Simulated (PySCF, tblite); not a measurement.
# C2H3F3O2S: deprotonation, NMR shifts

Aim: compute the deprotonation, NMR shifts of C2H3F3O2S (`CS(=O)(=O)C(F)(F)F`).

Programs: tblite 0.8.0 and PySCF 2.14.0, with routines of our own; each step states its level. All values are computed. Atoms count from 0.

## 1. The starting structure

11 atoms, charge 0, multiplicity 1; geometry from: start built from the parent or by distance geometry.

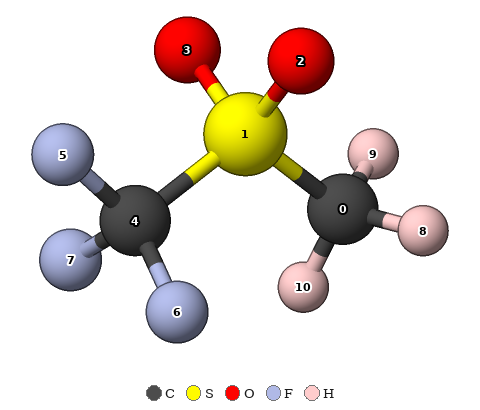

The starting geometry (carbon dark grey, sulfur yellow, oxygen red, fluorine light blue, hydrogen pink).

## 2. Relaxing the molecule with GFN2-xTB

The job: settings as JSON, then the geometry in Å.

```
{"job": {"kind": "relax", "xc": "GFN2-xTB", "basis": "xTB"}, "charge": 0, "multiplicity": 1}
C     -1.381900    -0.268400    -0.560800
S     -0.092800    -0.143600     0.630400
O     -0.505500     0.521300     1.907600
O      0.214700    -1.576300     1.021700
C      1.401100     0.489900    -0.031200
F      2.352800     0.538600     0.963600
F      1.233700     1.761900    -0.590400
F      1.874600    -0.402500    -0.976300
H     -2.100800     0.594500    -0.461900
H     -2.011900    -1.185300    -0.372400
H     -0.973300    -0.324700    -1.582300
```

Launch:

```sh
OMP_NUM_THREADS=1 python redox_run.py task.json out
```

The driver reads the jobs from task.json and runs them one after another.

Standard output:

```text
step      E/eV     max force
  0    -851.80038    8.848
  1    -852.72230    3.309
  2    -852.86456    0.992
  3    -852.91574    0.804
  4    -852.94985    0.688
  5    -852.95922    0.411
  6    -852.96440    0.209
  7    -852.97019    0.248
  8    -852.97481    0.197
  9    -852.97838    0.166
 10    -852.98143    0.171
 11    -852.98557    0.227
 12    -852.99047    0.230
 13    -852.99473    0.194
 14    -852.99783    0.134
 15    -853.00052    0.138
 16    -853.00331    0.167
 17    -853.00614    0.153
 18    -853.00822    0.099
 19    -853.00949    0.096
 20    -853.01064    0.098
 21    -853.01200    0.109
 22    -853.01336    0.108
 23    -853.01452    0.090
 24    -853.01554    0.088
 25    -853.01663    0.103
 26    -853.01784    0.094
 27    -853.01890    0.066
 28    -853.01959    0.079
 29    -853.02004    0.071
 30    -853.02040    0.053
 31    -853.02072    0.042
 32    -853.02102    0.056
 33    -853.02129    0.063
 34    -853.02156    0.056
 35    -853.02186    0.057
 36    -853.02225    0.065
 37    -853.02277    0.073
 38    -853.02337    0.083
 39    -853.02392    0.079
 40    -853.02439    0.075
 41    -853.02488    0.076
 42    -853.02537    0.077
 43    -853.02586    0.067
 44    -853.02632    0.056
 45    -853.02679    0.056
 46    -853.02739    0.068
 47    -853.02831    0.075
 48    -853.02978    0.099
 49    -853.03159    0.128
 50    -853.03162    0.230
 51    -853.03542    0.187
 52    -853.03777    0.126
 53    -853.04128    0.129
 54    -853.04181    0.069
 55    -853.04227    0.062
 56    -853.04259    0.067
 57    -853.04288    0.074
 58    -853.04314    0.046
 59    -853.04342    0.032
 60    -853.04350    0.032
 61    -853.04364    0.041
 62    -853.04373    0.030
 63    -853.04377    0.012
 64    -853.04379    0.009
```

Step by step: (not every step is listed)

```
step  energy from step 0 (eV)  largest force (eV/Å)
   0                   0.0000                8.8485
   1                  -0.9219                3.3090
   2                  -1.0642                0.9922
   3                  -1.1154                0.8043
   4                  -1.1495                0.6875
   5                  -1.1588                0.4115
   6                  -1.1640                0.2089
   7                  -1.1698                0.2475
   8                  -1.1744                0.1973
  13                  -1.1943                0.1935
  18                  -1.2078                0.0985
  23                  -1.2141                0.0896
  28                  -1.2192                0.0794
  33                  -1.2209                0.0628
  38                  -1.2230                0.0831
  43                  -1.2255                0.0675
  48                  -1.2294                0.0986
  53                  -1.2409                0.1294
  58                  -1.2428                0.0457
  59                  -1.2430                0.0319
  60                  -1.2431                0.0316
  61                  -1.2433                0.0410
  62                  -1.2433                0.0299
  63                  -1.2434                0.0118
  64                  -1.2434                0.0092
```

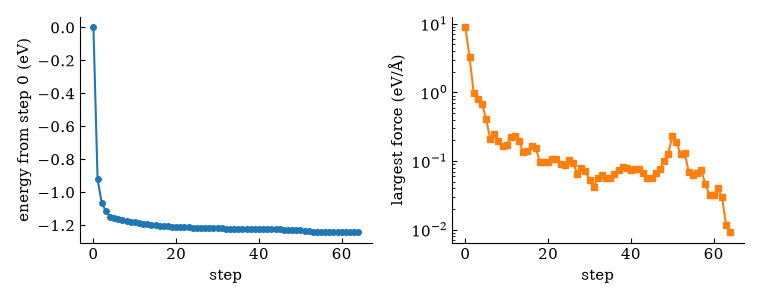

Energy and largest force along the relaxation.

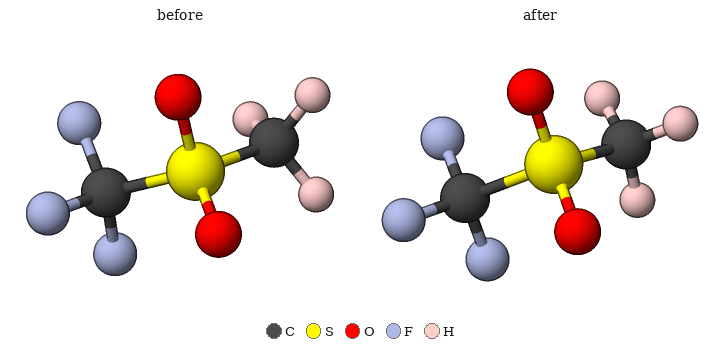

The geometry before (left) and after (right).

Distances of close pairs at the start and the end, largest changes first:

```
 bond  before (Å)  after (Å)  change (Å)
S1–C4       1.752      1.893      +0.141
S1–O3       1.517      1.425      -0.092
S1–O2       1.498      1.425      -0.073
C4–F6       1.400      1.334      -0.066
C4–F5       1.378      1.320      -0.058
C4–F7       1.383      1.333      -0.051
C0–H8       1.127      1.083      -0.045
C0–H9       1.128      1.084      -0.045
```

The final coordinates are the input of the step that follows.

## 3. Vibrational analysis with GFN2-xTB

The job: settings as JSON, then the geometry in Å.

```
{"job": {"kind": "ir", "xc": "GFN2-xTB", "basis": "xTB"}, "charge": 0, "multiplicity": 1}
C     -1.322648    -0.283709    -0.573978
S     -0.132875    -0.368108     0.773745
O     -0.560229     0.433679     1.871465
O      0.276518    -1.713659     1.002389
C      1.342281     0.523350    -0.009650
F      2.352597     0.648000     0.830482
F      0.954798     1.734856    -0.411339
F      1.746393    -0.150063    -1.086408
H     -1.522355     0.760115    -0.780436
H     -2.222801    -0.784665    -0.237920
H     -0.900831    -0.794456    -1.430278
```

Standard output:

```text
mode    cm-1     km/mol
  1      38.0      3.11
  2     123.0      8.23
  3     128.4      5.61
  4     137.5      1.18
  5     235.4      0.27
  6     268.9      0.01
  7     284.1      0.83
  8     329.3     13.11
  9     430.2    130.83
 10     473.1      2.08
 11     476.3     22.16
 12     484.6    179.47
 13     655.8      6.35
 14     719.5    132.47
 15     845.1     90.33
 16     866.5      9.16
 17    1072.9    212.77
 18    1098.2    206.96
 19    1133.8     85.38
 20    1172.1    345.61
 21    1272.0     40.37
 22    1309.1    554.50
 23    1402.4     12.69
 24    1416.3     17.59
 25    3062.2      3.12
 26    3076.2      0.88
 27    3087.4      0.04
ZPE 153.111  H(298)-E 179.283  G(298)-E 64.130 kJ/mol  S 386.22 J/(mol K)
```

The strongest bands and the atoms that carry them (share of the mass-weighted mode):

```
cm⁻¹  km/mol                                atoms
 430   130.8   S1 21 %, O2 14 %, O3 14 %, C0 13 %
 485   179.5            S1 33 %, O3 18 %, O2 18 %
 720   132.5                     C0 40 %, S1 34 %
 845    90.3  H9 47 %, C0 17 %, H10 15 %, H8 12 %
1073   212.8            C4 56 %, F6 13 %, F7 11 %
1098   207.0            C4 72 %, F7 14 %, F6 13 %
1172   345.6   C4 26 %, O3 23 %, O2 23 %, S1 17 %
1309   554.5            S1 44 %, O3 27 %, O2 27 %
```

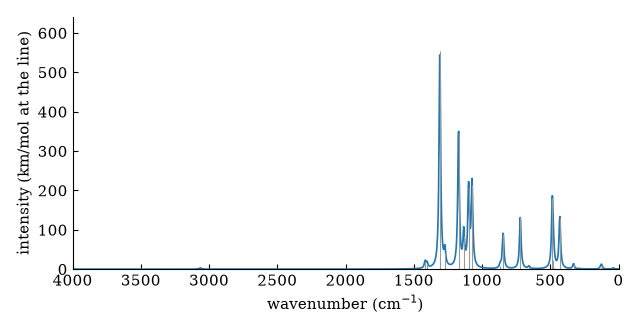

The infrared spectrum from these modes, unscaled. Lines are broadened to a width of 14 cm⁻¹ (Lorentzian).

## 4. Geometry optimisation at PBE0-D3(BJ)/ma-def2-SVP

The job, as its differences from that of step 3:

```diff
@@ -1,2 +1,2 @@
-{"job": {"kind": "ir", "xc": "GFN2-xTB", "basis": "xTB"}, "charge": 0, "multiplicity": 1}
+{"job": {"xc": "PBE0", "basis": "ma-def2-SVP", "d3": "d3bj", "grid": 1, "kind": "geom"}, "charge": 0, "multiplicity": 1}
 C     -1.322648    -0.283709    -0.573978
```

Standard output:

```text
step   0  E = -924.95204966  max force = 0.041401
step   1  E = -924.95430818  max force = 0.009541
step   2  E = -924.95584733  max force = 0.005427
step   3  E = -924.95619421  max force = 0.003714
step   4  E = -924.95623087  max force = 0.001519
step   5  E = -924.95623733  max force = 0.000241
optimisation converged
```

It took 47 s on 1 thread of AMD EPYC 7R13, shared host.

The steps of the relaxation:

```
step  energy from step 0 (eV)  largest force component (eV/Å)
   0                   0.0000                          2.1289
   1                  -0.0615                          0.4906
   2                  -0.1033                          0.2791
   3                  -0.1128                          0.1910
   4                  -0.1138                          0.0781
   5                  -0.1140                          0.0124
```

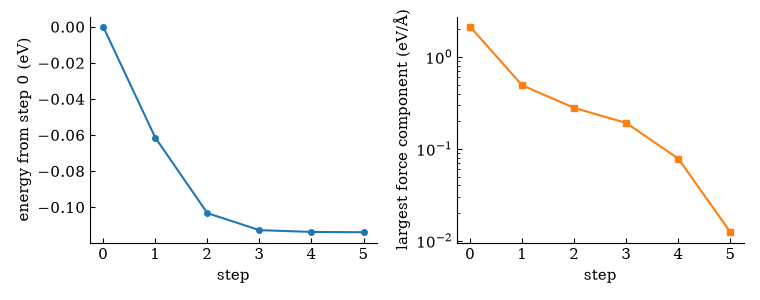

Energy and force, step by step.

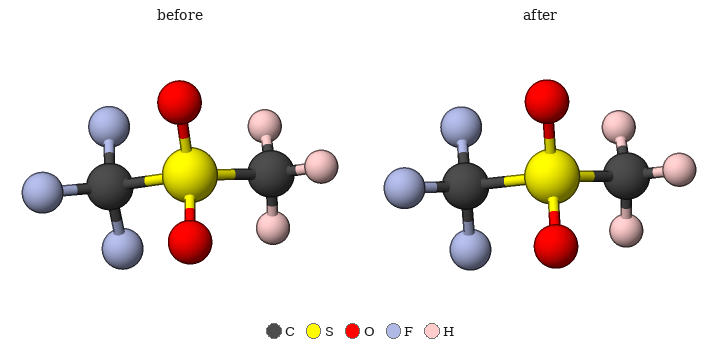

The geometry before (left) and after (right).

Distances of close pairs at the start and the end, largest changes first:

```
  bond  before (Å)  after (Å)  change (Å)
 S1–O2       1.425      1.457      +0.032
 S1–O3       1.425      1.457      +0.032
 C0–S1       1.800      1.778      -0.022
 C0–H9       1.084      1.099      +0.015
C0–H10       1.083      1.097      +0.014
 C0–H8       1.083      1.097      +0.014
 S1–C4       1.893      1.881      -0.012
 C4–F6       1.334      1.325      -0.009
```

The next job starts from the end point, and lists it.

```
                         at the end point                value
  point group (found at 0.08 Å tolerance)                   Cs
rotational constants (GHz, main isotopes)  2.514, 1.526, 1.501
                        dipole moment (D)                 4.12
```

## 5. Harmonic vibrations (C2H3F3O2S): PBE0-D3(BJ)/ma-def2-SVP

The job: settings as JSON, then the geometry in Å.

```
{"job": {"xc": "PBE0", "basis": "ma-def2-SVP", "d3": "d3bj", "grid": 2, "kind": "hessian"}, "charge": 0, "multiplicity": 1}
C     -1.271681    -0.207004    -0.686794
S     -0.208486    -0.365076     0.729137
O     -0.706059     0.476166     1.809399
O      0.122943    -1.768562     0.935277
C      1.361320     0.463302     0.107120
F      2.259942     0.442245     1.065242
F      1.097080     1.716557    -0.233706
F      1.822914    -0.181113    -0.954674
H     -1.433939     0.857331    -0.896868
H     -2.213827    -0.689598    -0.391164
H     -0.820312    -0.735040    -1.535894
```

Standard output:

```text
coarse grid: 11088 points
cycle   1  E = -924.4812572789  dE =  1.953e+00  |g| = 1.363e+00  |ddm| = 4.053e+00
cycle   2  E = -923.2039583392  dE =  1.277e+00  |g| = 2.941e+00  |ddm| = 4.733e+00
cycle   3  E = -924.8321516688  dE = -1.628e+00  |g| = 2.082e-01  |ddm| = 3.550e+00
cycle   4  E = -924.8367507305  dE = -4.599e-03  |g| = 1.502e-01  |ddm| = 3.656e-01
cycle   5  E = -924.8408719795  dE = -4.121e-03  |g| = 1.710e-02  |ddm| = 1.384e-01
cycle   6  E = -924.8409329161  dE = -6.094e-05  |g| = 4.711e-03  |ddm| = 3.003e-02
cycle   7  E = -924.8409367726  dE = -3.857e-06  |g| = 1.394e-03  |ddm| = 5.203e-03
final grid: 107512 points
cycle   8  E = -924.9562590073  dE = -2.117e-05  |g| = 1.145e-02  |ddm| = 5.400e-02
cycle   9  E = -924.9562189893  dE =  4.002e-05  |g| = 1.822e-02  |ddm| = 2.992e-02
cycle  10  E = -924.9562854159  dE = -6.643e-05  |g| = 2.571e-03  |ddm| = 1.999e-02
cycle  11  E = -924.9562867289  dE = -1.313e-06  |g| = 2.363e-04  |ddm| = 3.127e-03
cycle  12  E = -924.9562867336  dE = -4.758e-09  |g| = 1.800e-04  |ddm| = 4.072e-04
cycle  13  E = -924.9562867395  dE = -5.854e-09  |g| = 5.063e-05  |ddm| = 2.156e-04
cycle  14  E = -924.9562867400  dE = -4.670e-10  |g| = 1.564e-05  |ddm| = 6.298e-05
cycle  15  E = -924.9562867400  dE = -4.457e-11  |g| = 3.624e-06  |ddm| = 1.972e-05
converged SCF energy = -924.9562867400

mode    cm-1
  1      44.0
  2     171.5
  3     174.2
  4     189.9
  5     279.1
  6     296.5
  7     313.4
  8     379.0
  9     474.2
 10     526.6
 11     561.7
 12     563.6
 13     746.1
 14     785.7
 15     957.1
 16     958.6
 17    1131.8
 18    1220.3
 19    1241.4
 20    1282.8
 21    1320.7
 22    1368.3
 23    1419.7
 24    1427.1
 25    3083.3
 26    3212.0
 27    3229.6
ZPE 163.638  H(298)-E 187.763  G(298)-E 77.068 kJ/mol  S 371.27 J/(mol K)
```

It took 4.9 min on 1 thread of AMD EPYC 7R13, shared host; peak memory 2.3 GiB.

Zero-point energy 163.64 kJ/mol (xTB gave 153.11).

## 6. Single point (C₂H₃F₃O₂S): wB97X-D3(BJ)/ma-def2-TZVP

Geometry: PBE0-D3(BJ)/ma-def2-SVP.

The job, as its differences from that of step 5:

```diff
@@ -1,2 +1,2 @@
-{"job": {"xc": "PBE0", "basis": "ma-def2-SVP", "d3": "d3bj", "grid": 2, "kind": "hessian"}, "charge": 0, "multiplicity": 1}
+{"job": {"kind": "sp", "xc": "wB97X", "basis": "ma-def2-TZVP", "d3": "d3bj", "grid": 2}, "charge": 0, "multiplicity": 1}
 C     -1.271681    -0.207004    -0.686794
```

Standard output:

```text
coarse grid: 11088 points
cycle   1  E = -926.0317329220  dE =  2.165e+00  |g| = 1.544e+00  |ddm| = 2.675e+00
cycle   2  E = -925.6249355624  dE =  4.068e-01  |g| = 2.288e+00  |ddm| = 2.283e+00
cycle   3  E = -926.4767755310  dE = -8.518e-01  |g| = 1.165e-01  |ddm| = 1.338e+00
cycle   4  E = -926.4783242627  dE = -1.549e-03  |g| = 7.994e-02  |ddm| = 1.228e-01
cycle   5  E = -926.4793347419  dE = -1.010e-03  |g| = 1.278e-02  |ddm| = 4.736e-02
cycle   6  E = -926.4793699745  dE = -3.523e-05  |g| = 3.042e-03  |ddm| = 1.798e-02
cycle   7  E = -926.4793727754  dE = -2.801e-06  |g| = 1.085e-03  |ddm| = 6.282e-03
final grid: 107512 points
cycle   8  E = -926.4938966172  dE = -7.686e-05  |g| = 8.738e-03  |ddm| = 4.018e-02
cycle   9  E = -926.4938963471  dE =  2.701e-07  |g| = 8.662e-03  |ddm| = 8.167e-03
cycle  10  E = -926.4939067013  dE = -1.035e-05  |g| = 7.824e-04  |ddm| = 4.145e-03
cycle  11  E = -926.4939067849  dE = -8.355e-08  |g| = 3.568e-04  |ddm| = 7.049e-04
cycle  12  E = -926.4939068051  dE = -2.023e-08  |g| = 9.052e-05  |ddm| = 2.585e-04
cycle  13  E = -926.4939068067  dE = -1.626e-09  |g| = 2.113e-05  |ddm| = 7.136e-05
converged SCF energy = -926.4939068067
```

Run time: 18 s. Hardware: 1 thread of AMD EPYC 7R13, shared host; peak memory 1.2 GiB.

## 7. Geometry optimisation with GFN2-xTB

This step treats C2H2F3O2S−, `C=[S@](=O)([O-])C(F)(F)F`.

The job: settings as JSON, then the geometry in Å.

```
{"job": {"kind": "relax", "xc": "GFN2-xTB", "basis": "xTB"}, "charge": -1, "multiplicity": 1}
C     -1.255400    -0.213100    -0.692100
S     -0.219200    -0.356400     0.706100
O     -0.688600     0.468600     1.812600
O      0.120400    -1.753900     0.914700
C      1.358100     0.459500     0.118500
F      2.248900     0.440500     1.056500
F      1.097500     1.722400    -0.244700
F      1.834400    -0.172100    -0.949600
H     -2.204800    -0.696400    -0.392400
H     -0.829700    -0.737700    -1.530600
```

Standard output:

```text
step      E/eV     max force
  0    -844.19884    3.650
  1    -844.44520    1.588
  2    -844.54579    0.879
  3    -844.58522    0.429
  4    -844.60006    0.371
  5    -844.60817    0.282
  6    -844.61388    0.313
  7    -844.62067    0.317
  8    -844.62890    0.381
  9    -844.63603    0.303
 10    -844.64151    0.195
 11    -844.64579    0.168
 12    -844.64963    0.198
 13    -844.65337    0.241
 14    -844.65731    0.211
 15    -844.66249    0.231
 16    -844.66899    0.302
 17    -844.67611    0.315
 18    -844.68274    0.239
 19    -844.68801    0.184
 20    -844.69363    0.241
 21    -844.70205    0.286
 22    -844.71301    0.350
 23    -844.65518    1.345
 24    -844.72196    0.278
 25    -844.72706    0.234
 26    -844.73583    0.458
 27    -844.74117    0.162
 28    -844.74435    0.124
 29    -844.74908    0.137
 30    -844.75038    0.130
 31    -844.75406    0.139
 32    -844.75672    0.143
 33    -844.75972    0.170
 34    -844.76205    0.186
 35    -844.76440    0.150
 36    -844.76698    0.159
 37    -844.77000    0.140
 38    -844.77202    0.144
 39    -844.77170    0.240
 40    -844.77335    0.066
 41    -844.77364    0.052
 42    -844.77415    0.038
 43    -844.77426    0.034
 44    -844.77434    0.028
 45    -844.77440    0.027
 46    -844.77452    0.028
 47    -844.77465    0.028
 48    -844.77473    0.030
 49    -844.77477    0.026
 50    -844.77481    0.019
 51    -844.77485    0.019
 52    -844.77488    0.015
 53    -844.77490    0.011
 54    -844.77491    0.009
```

Along the way: (not every step is listed)

```
step  energy from step 0 (eV)  largest force (eV/Å)
   0                   0.0000                3.6500
   1                  -0.2464                1.5882
   2                  -0.3469                0.8793
   3                  -0.3864                0.4295
   4                  -0.4012                0.3707
   5                  -0.4093                0.2821
   6                  -0.4150                0.3128
   7                  -0.4218                0.3173
   8                  -0.4301                0.3812
  12                  -0.4508                0.1982
  16                  -0.4701                0.3019
  20                  -0.4948                0.2414
  24                  -0.5231                0.2782
  28                  -0.5455                0.1238
  32                  -0.5579                0.1427
  36                  -0.5681                0.1593
  40                  -0.5745                0.0661
  44                  -0.5755                0.0276
  48                  -0.5759                0.0299
  49                  -0.5759                0.0256
  50                  -0.5760                0.0187
  51                  -0.5760                0.0187
  52                  -0.5760                0.0151
  53                  -0.5761                0.0109
  54                  -0.5761                0.0091
```

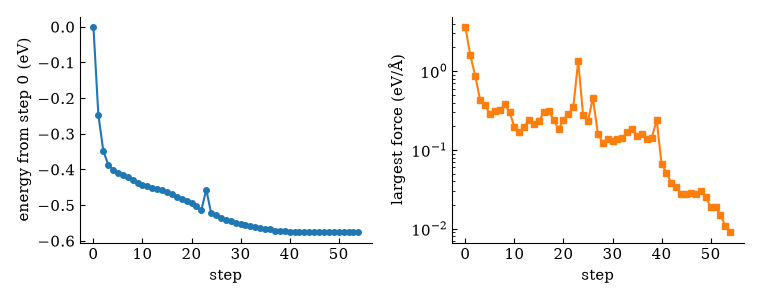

Energy and force, step by step.

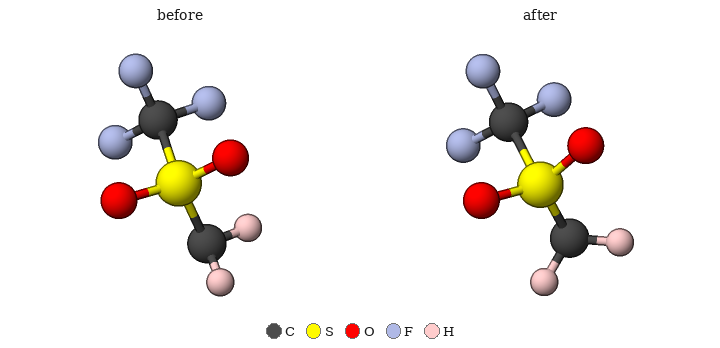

The geometry before (left) and after (right).

Distances of close pairs at the start and the end, largest changes first:

```
 bond  before (Å)  after (Å)  change (Å)
C0–S1       1.746      1.676      -0.071
S1–C4       1.871      1.926      +0.056
C4–F5       1.294      1.349      +0.055
C0–H8       1.107      1.078      -0.029
C4–F7       1.329      1.350      +0.021
C4–F6       1.340      1.350      +0.011
S1–O3       1.453      1.457      +0.004
C0–H9       1.077      1.078      +0.001
```

The final coordinates are the input of the step that follows.

## 8. Harmonic vibrations with GFN2-xTB

The job: settings as JSON, then the geometry in Å.

```
{"job": {"kind": "ir", "xc": "GFN2-xTB", "basis": "xTB"}, "charge": -1, "multiplicity": 1}
C     -1.138943    -0.391634    -0.802244
S     -0.253040    -0.518415     0.614374
O     -0.701737     0.269351     1.755258
O      0.384797    -1.799764     0.887604
C      1.311147     0.502769     0.143622
F      2.245775     0.546824     1.114703
F      1.017487     1.787630    -0.149913
F      1.934322     0.013189    -0.949571
H     -2.060856     0.127230    -0.596008
H     -1.277352    -1.375992    -1.218938
```

Standard output:

```text
mode    cm-1     km/mol
  1      44.1      0.15
  2     114.5      0.29
  3     117.3      0.10
  4     204.5     14.94
  5     239.4      0.72
  6     280.1      4.88
  7     316.3      0.31
  8     339.9     19.46
  9     440.7     27.65
 10     462.3    205.29
 11     472.6      0.60
 12     496.8    175.50
 13     618.2    105.47
 14     644.4     49.29
 15     861.4    136.13
 16     958.2      0.05
 17    1038.4     99.71
 18    1041.4    164.12
 19    1101.0    525.40
 20    1118.0    106.54
 21    1184.8    637.12
 22    1392.8      4.69
 23    3051.2     78.17
 24    3094.0     95.62
ZPE 117.427  H(298)-E 143.245  G(298)-E 29.214 kJ/mol  S 382.46 J/(mol K)
```

Which atoms move in the most intense modes:

```
cm⁻¹  km/mol                               atoms
 462   205.3  S1 33 %, F5 14 %, F6 13 %, F7 12 %
 497   175.5  S1 26 %, O3 13 %, O2 13 %, F7 11 %
 618   105.5           H8 20 %, H9 20 %, C0 18 %
 861   136.1  C0 33 %, H8 14 %, H9 14 %, O2 12 %
1041   164.1           C4 72 %, F6 13 %, F7 12 %
1101   525.4  S1 28 %, O3 19 %, O2 19 %, C4 18 %
1118   106.5                             C4 56 %
1185   637.1           S1 44 %, O3 26 %, O2 26 %
```

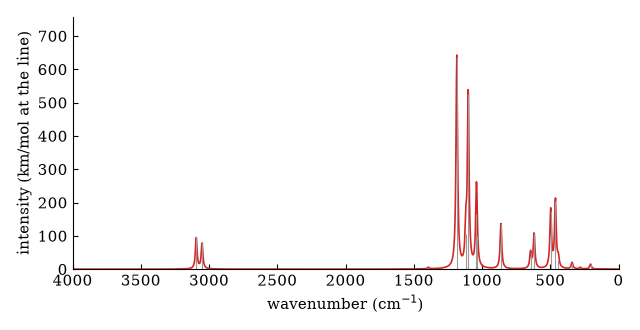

The infrared spectrum from these modes, unscaled. Lines are broadened to a width of 14 cm⁻¹ (Lorentzian).

(Continued in part 2 of 3.)
